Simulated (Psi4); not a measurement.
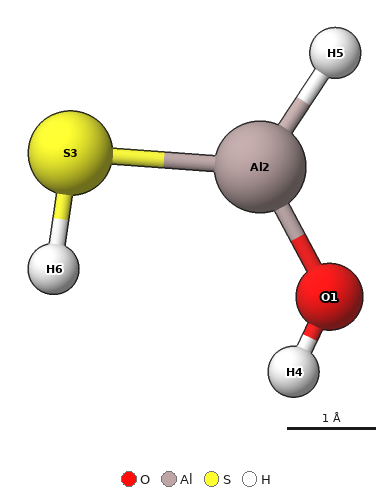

**Figure 1.** The structure as given in the input (ball-and-stick view, seen on its broad side; atoms are numbered from 1 in the order of the input). Sticks mark near contacts. Bond lengths as drawn: Al–H 1.57 Å, Al–O 1.69 Å, Al–S 2.19 Å, H–O 0.95 Å and H–S 1.34 Å.

## Single-point calculation, with input and output: AlH$_{3}$SO

AlH$_{3}$SO, SMILES [OH][AlH][SH], computed with MP2/def2-TZVPD, RHF (Psi4 1.11).

The geometry comes from this level: PBE0-D4/def2-TZVP.

The program's output:
```
=> Loading Basis Set <=

    Name: DEF2-TZVPD
    Role: ORBITAL
    Keyword: BASIS

         ---------------------------------------------------------
                                   SCF
                              RHF Reference
                        1 Threads,   1525 MiB Core
         ---------------------------------------------------------

  ==> Geometry <==

    Molecular point group: c1
    Full point group: C1

    Geometry (in Angstrom), charge = 0, multiplicity = 1:

       Center              X                  Y                   Z               Mass
    ------------   -----------------  -----------------  -----------------  -----------------
         O           -1.473019324738    -0.711540324663    -1.091560762845    15.994914619570
         AL          -0.097019324738     0.210359675337    -0.757560762845    26.981538530000
         S            0.864080675262     0.205259675337     1.205639237155    31.972071174400
         H           -1.928519324738    -1.286240324663    -0.480260762845     1.007825032230
         H            0.504580675262     1.095959675337    -1.904660762845     1.007825032230
         H           -0.012719324738    -0.660440324663     1.742739237155     1.007825032230

  Running in c1 symmetry.

  Rotational constants: A =      0.77369  B =      0.11791  C =      0.10232 [cm^-1]
  Rotational constants: A =  23194.55753  B =   3534.87121  C =   3067.39740 [MHz]
  Nuclear repulsion =  131.686377877149908

  Charge       = 0
  Multiplicity = 1
  Electrons    = 40
  Nalpha       = 20
  Nbeta        = 20

  ==> Algorithm <==

  SCF Algorithm Type is DF.
  DIIS enabled.
  MOM disabled.
  Fractional occupation disabled.
  Guess Type is SAD.
  Energy threshold   = 1.00e-08
  Density threshold  = 1.00e-08
  Integral threshold = 1.00e-12

  ==> Primary Basis <==

  Basis Set: DEF2-TZVPD
    Blend: DEF2-TZVPD
    Number of shells: 60
    Number of basis functions: 156
    Number of Cartesian functions: 174
    Spherical Harmonics?: true
    Max angular momentum: 3

   => Loading Basis Set <=

    Name: DEF2-UNIVERSAL-JFIT
    Role: JKFIT
    Keyword: DF_BASIS_SCF

  ==> Integral Setup <==

  DFHelper Memory: AOs need 0.038 GiB; user supplied 1.118 GiB.
  SCF_SUBTYPE=INCORE selected. In-core MEM_DF algorithm will be used.
  Using in-core AOs.

  ==> MemDFJK: Density-Fitted J/K Matrices <==

    J tasked:                   Yes
    K tasked:                   Yes
    wK tasked:                   No
    Memory [MiB]:              1144
    Algorithm:                 Core
    Schwarz Cutoff:           1E-12
    Mask sparsity (%):       1.9724
    Fitting Condition:        1E-10

   => Auxiliary Basis Set <=

  Basis Set: DEF2-UNIVERSAL-JFIT
    Blend: DEF2-UNIVERSAL-JFIT
    Number of shells: 64
    Number of basis functions: 184
    Number of Cartesian functions: 223
    Spherical Harmonics?: true
    Max angular momentum: 4

  Minimum eigenvalue in the overlap matrix is 1.5962042068E-04.
  Reciprocal condition number of the overlap matrix is 1.9997325482E-05.
    Using symmetric orthogonalization.

  ==> Pre-Iterations <==

  SCF Guess: Superposition of Atomic Densities via on-the-fly atomic UHF (no occupation information).

   -------------------------
    Irrep   Nso     Nmo
   -------------------------
     A        156     156
   -------------------------
    Total     156     156
   -------------------------

  ==> Iterations <==

                           Total Energy        Delta E     RMS |[F,P]|

   @DF-RHF iter SAD:  -711.93535272185363   -7.11935e+02   0.00000e+00
   @DF-RHF iter   1:  -712.73060846401120   -7.95256e-01   3.53266e-03 ADIIS/DIIS
   @DF-RHF iter   2:  -712.80403297867394   -7.34245e-02   2.52596e-03 ADIIS/DIIS
   @DF-RHF iter   3:  -712.85574811852678   -5.17151e-02   2.20326e-04 ADIIS/DIIS
   @DF-RHF iter   4:  -712.85692795891509   -1.17984e-03   8.00683e-05 DIIS
   @DF-RHF iter   5:  -712.85708997180564   -1.62013e-04   2.29632e-05 DIIS
   @DF-RHF iter   6:  -712.85711175192262   -2.17801e-05   5.63628e-06 DIIS
   @DF-RHF iter   7:  -712.85711317720325   -1.42528e-06   1.22921e-06 DIIS
   @DF-RHF iter   8:  -712.85711323523958   -5.80363e-08   3.16650e-07 DIIS
   @DF-RHF iter   9:  -712.85711323792884   -2.68926e-09   8.73604e-08 DIIS
   @DF-RHF iter  10:  -712.85711323823443   -3.05590e-10   2.06474e-08 DIIS
   @DF-RHF iter  11:  -712.85711323825353   -1.90994e-11   5.52232e-09 DIIS
  Energy and wave function converged.

  ==> Post-Iterations <==

    Orbital Energies [Eh]
    ---------------------

    Doubly Occupied:

       1A    -92.025457     2A    -58.556592     3A    -20.547590
       4A     -8.643737     5A     -6.266055     6A     -6.261652
       7A     -6.237678     8A     -4.870800     9A     -3.010134
      10A     -2.999874    11A     -2.992247    12A     -1.315024
      13A     -0.954281    14A     -0.698574    15A     -0.563637
      16A     -0.543965    17A     -0.511721    18A     -0.483553
      19A     -0.425822    20A     -0.385654

    Virtual:

      21A      0.036998    22A      0.062511    23A      0.063180
      24A      0.067769    25A      0.088989    26A      0.092657
      27A      0.097960    28A      0.104705    29A      0.126578
      30A      0.137543    31A      0.148869    32A      0.150678
      33A      0.175083    34A      0.183792    35A      0.198277
      36A      0.206148    37A      0.213965    38A      0.240955
      39A      0.248216    40A      0.250193    41A      0.262621
      42A      0.270682    43A      0.281558    44A      0.296128
      45A      0.305498    46A      0.323096    47A      0.344815
      48A      0.348308    49A      0.370378    50A      0.371702
      51A      0.372746    52A      0.399984    53A      0.409473
      54A      0.412907    55A      0.436734    56A      0.444774
      57A      0.451000    58A      0.463210    59A      0.482161
      60A      0.497442    61A      0.508071    62A      0.578420
      63A      0.579407    64A      0.615288    65A      0.639880
      66A      0.641242    67A      0.673205    68A      0.685185
      69A      0.695631    70A      0.702708    71A      0.717039
      72A      0.728294    73A      0.756909    74A      0.793612
      75A      0.810452    76A      0.850647    77A      0.910634
      78A      0.916552    79A      0.965909    80A      0.995637
      81A      1.002071    82A      1.006210    83A      1.042462
      84A      1.045365    85A      1.058416    86A      1.092265
      87A      1.113073    88A      1.169573    89A      1.175595
      90A      1.203652    91A      1.229766    92A      1.279404
      93A      1.288113    94A      1.330427    95A      1.374933
      96A      1.468960    97A      1.710845    98A      1.832203
      99A      1.887804   100A      1.919973   101A      1.953925
     102A      1.958165   103A      1.980516   104A      1.981293
     105A      1.991458   106A      2.022063   107A      2.107022
     108A      2.111819   109A      2.140822   110A      2.154170
     111A      2.175287   112A      2.218683   113A      2.297373
     114A      2.300709   115A      2.308525   116A      2.389238
     117A      2.442567   118A      2.449764   119A      2.491476
     120A      2.493172   121A      2.539130   122A      2.664318
     123A      2.676262   124A      2.720413   125A      2.854544
     126A      2.937240   127A      3.024752   128A      3.100039
     129A      3.229165   130A      3.246965   131A      3.319294
     132A      3.342103   133A      3.492451   134A      3.906032
     135A      4.325537   136A      5.610022   137A      5.635455
     138A      5.685163   139A      5.710204   140A      5.914894
     141A      5.954330   142A      6.822443   143A      7.024602
     144A      7.092458   145A      7.128033   146A      7.347890
     147A      7.646452   148A      8.472958   149A      9.786477
     150A      9.920180   151A     10.095288   152A     10.101219
     153A     10.348452   154A     10.571025   155A     19.955913
     156A     45.503611

    Final Occupation by Irrep:
              A
    DOCC [    20 ]
    NA   [    20 ]
    NB   [    20 ]

  @DF-RHF Final Energy:  -712.85711323825353

   => Energetics <=

    Nuclear Repulsion Energy =            131.6863778771499085
    One-Electron Energy =               -1252.4988874125670009
    Two-Electron Energy =                 407.9553962971635883
    Total Energy =                       -712.8571132382535325

Computation Completed

Properties will be evaluated at   0.000000,   0.000000,   0.000000 [a0]

Properties computed using the SCF density matrix

 Multipole Moments:

 ------------------------------------------------------------------------------------
     Multipole            Electronic (a.u.)      Nuclear  (a.u.)        Total (a.u.)
 ------------------------------------------------------------------------------------

 L = 1.  Multiply by 2.5417464519 to convert [e a0] to [Debye]
 Dipole X            :          0.9039285           -1.2411211           -0.3371926
 Dipole Y            :          0.6147793           -0.9906190           -0.3758397
 Dipole Z            :          0.1987182            0.1271209            0.3258391
 Magnitude           :                                                    0.6009371

 ------------------------------------------------------------------------------------

	total time  =          0 seconds =       0.00 minutes

  //>>>>>>>>>>>>>>>>>>>>>>>>>>>>>>>>>>>//
  //               DFMP2               //
  //<<<<<<<<<<<<<<<<<<<<<<<<<<<<<<<<<<<//

   => Loading Basis Set <=

    Name: (DEF2-TZVPD AUX)
    Role: RIFIT
    Keyword: DF_BASIS_MP2

	 --------------------------------------------------------
	                          DF-MP2
	      2nd-Order Density-Fitted Moller-Plesset Theory
	              RMP2 Wavefunction,   1 Threads

	 --------------------------------------------------------

   => Auxiliary Basis Set <=

  Basis Set: (DEF2-TZVPD AUX)
    Blend: DEF2-TZVPD-RI
    Number of shells: 122
    Number of basis functions: 422
    Number of Cartesian functions: 525
    Spherical Harmonics?: true
    Max angular momentum: 4

	 --------------------------------------------------------
	                 NBF =   156, NAUX =   422
	 --------------------------------------------------------
	   CLASS    FOCC     OCC    AOCC    AVIR     VIR    FVIR
	   PAIRS      11      20       9     136     136       0
	 --------------------------------------------------------

	-----------------------------------------------------------
	 ==================> DF-MP2 Energies <====================
	-----------------------------------------------------------
	 Reference Energy          =    -712.8571132382535325 [Eh]
	 Singles Energy            =      -0.0000000000000000 [Eh]
	 Same-Spin Energy          =      -0.1155796466056915 [Eh]
	 Opposite-Spin Energy      =      -0.3733184163586805 [Eh]
	 Correlation Energy        =      -0.4888980629643720 [Eh]
	 Total Energy              =    -713.3460113012179136 [Eh]
	-----------------------------------------------------------
	 ================> DF-SCS-MP2 Energies <==================
	-----------------------------------------------------------
	 SCS Same-Spin Scale       =       0.3333333333333333 [-]
	 SCS Opposite-Spin Scale   =       1.2000000000000000 [-]
	 SCS Same-Spin Energy      =      -0.0385265488685638 [Eh]
	 SCS Opposite-Spin Energy  =      -0.4479820996304166 [Eh]
	 SCS Correlation Energy    =      -0.4865086484989805 [Eh]
	 SCS Total Energy          =    -713.3436218867525440 [Eh]
	-----------------------------------------------------------

	total time  =          1 seconds =       0.02 minutes
```

Standard output:
```
E = -713.346011301
CURRENT CORRELATION ENERGY                         -0.4888980630
CURRENT ENERGY                                   -713.3460113012
CURRENT REFERENCE ENERGY                         -712.8571132383
CUSTOM SCS-MP2 CORRELATION ENERGY                  -0.4865086485
CUSTOM SCS-MP2 TOTAL ENERGY                      -713.3436218868
DD SOLVATION ENERGY                                 0.0000000000
HF KINETIC ENERGY                                 711.1572862496
HF POTENTIAL ENERGY                             -1424.0143994878
HF TOTAL ENERGY                                  -712.8571132383
HF VIRIAL RATIO                                     2.0023902265
MP2 CORRELATION ENERGY                             -0.4888980630
MP2 DOUBLES ENERGY                                 -0.4888980630
MP2 OPPOSITE-SPIN CORRELATION ENERGY               -0.3733184164
MP2 SAME-SPIN CORRELATION ENERGY                   -0.1155796466
MP2 SINGLES ENERGY                                 -0.0000000000
MP2 TOTAL ENERGY                                 -713.3460113012
NUCLEAR REPULSION ENERGY                          131.6863778771
ONE-ELECTRON ENERGY                             -1252.4988874126
PCM POLARIZATION ENERGY                             0.0000000000
PE ENERGY                                           0.0000000000
SCF ITERATION ENERGY                             -712.8571132383
SCF ITERATIONS                                     11.0000000000
SCF TOTAL ENERGY                                 -712.8571132383
SCS-MP2 CORRELATION ENERGY                         -0.4865086485
SCS-MP2 TOTAL ENERGY                             -713.3436218868
TWO-ELECTRON ENERGY                               407.9553962972
```

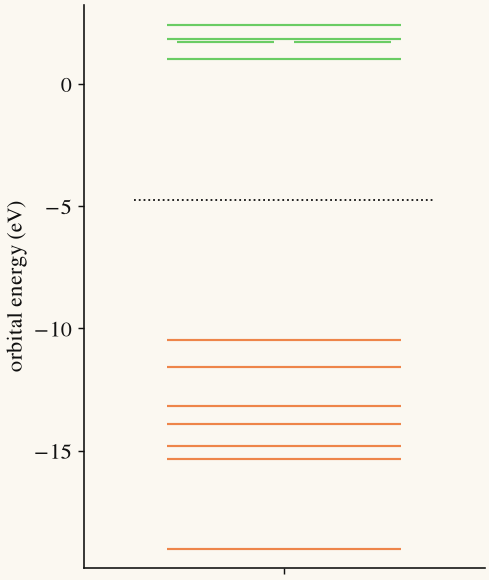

**Figure 2.** Orbital energies near the frontier (SCF reference); the dotted line parts filled from empty levels, and levels within 0.02 eV of each other stand side by side. Highest filled −10.49 eV, lowest empty 1.01 eV, 11.50 eV apart.

This output came from the following input.

Input file (run.py):
```python
import psi4

psi4.set_memory(1600000000)
psi4.set_num_threads(1)
psi4.core.set_output_file('psi4.out', False)

molecule = psi4.geometry("""
0 1
O     -1.108900    -0.531100    -0.885000
Al     0.267100     0.390800    -0.551000
S      1.228200     0.385700     1.412200
H     -1.564400    -1.105800    -0.273700
H      0.868700     1.276400    -1.698100
H      0.351400    -0.480000     1.949300
units angstrom
symmetry c1
""")

psi4.set_options({
    'basis': 'def2-TZVPD',
    'puream': True,
    'scf_type': 'df',
    'num_frozen_docc': 11,
    'df_basis_scf': 'def2-universal-jfit',
})

result, w = psi4.energy("mp2", return_wfn=True)
print('E =', round(result, 9))
for k, v in sorted(psi4.core.scalar_variables().items()):
    print(f'{k:45s} {v:18.10f}')
```

Run as:
```bash
python run.py
```

Results in brief:

| quantity | value |
| --- | --- |
| outcome | converged |
| total energy | −713.346011 hartree |
| SCF energy | −712.857113 hartree |
| MP2 energy | −713.346011 hartree |
| correlation energy | −0.488898 hartree |
| basis functions | 156 |
| HOMO of the SCF reference | −10.49 eV |
| LUMO of the SCF reference | 1.01 eV |
| hardware | 1 thread of Intel Xeon (Granite Rapids), 64 GiB of memory available, shared host |
| wall time | 2 s |
| peak memory | 0.28 GiB |

These settings are looser than, or depart from, a standard set-up, so the numbers are not reference values for this system. Also noted for this run: Coulomb fitting set used for exchange.
